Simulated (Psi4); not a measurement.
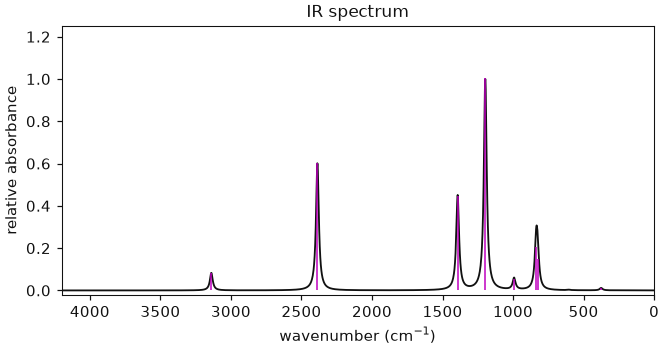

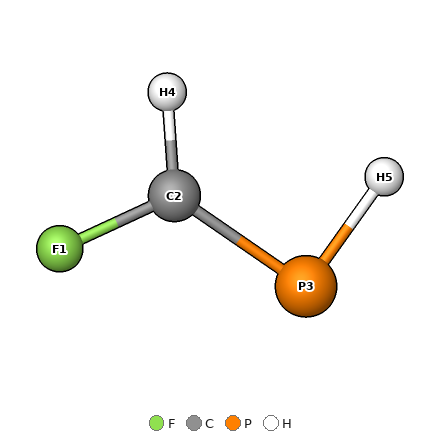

Infrared spectrum of CH₂FP, SMILES F/C=P/[H]. Unscaled harmonic wavenumbers and double-harmonic intensities, TPSS/6-31G(d) (dispersion D4), Psi4, at a geometry relaxed at this level, isolated molecule. Lorentzian lines of 24 cm⁻¹ full width. Close modes add up in the curve.

Q: Which is the highest mode?

A: 3139.0 cm⁻¹ (15.0 km/mol).

Q: Which lines are the most intense?

A: 1196.6 cm⁻¹ (180.7 km/mol), 2386.8 cm⁻¹ (108.6 km/mol) and 1392.5 cm⁻¹ (80.6 km/mol).

Q: List the modes.

A:
| cm⁻¹ | km/mol |
| --- | --- |
| 375.3 | 2.1 |
| 603.3 | 0.4 |
| 825.7 | 27.1 |
| 835.9 | 37.3 |
| 992.4 | 9.9 |
| 1196.6 | 180.7 |
| 1392.5 | 80.6 |
| 2386.8 | 108.6 |
| 3139.0 | 15.0 |

Caveats: double-zeta basis.

Time and hardware: the Psi4 run behind this (5 atoms in its input) took 1.9 min on one thread of Intel Xeon 6975P-C (Granite Rapids). The host was shared, so the time is rough.
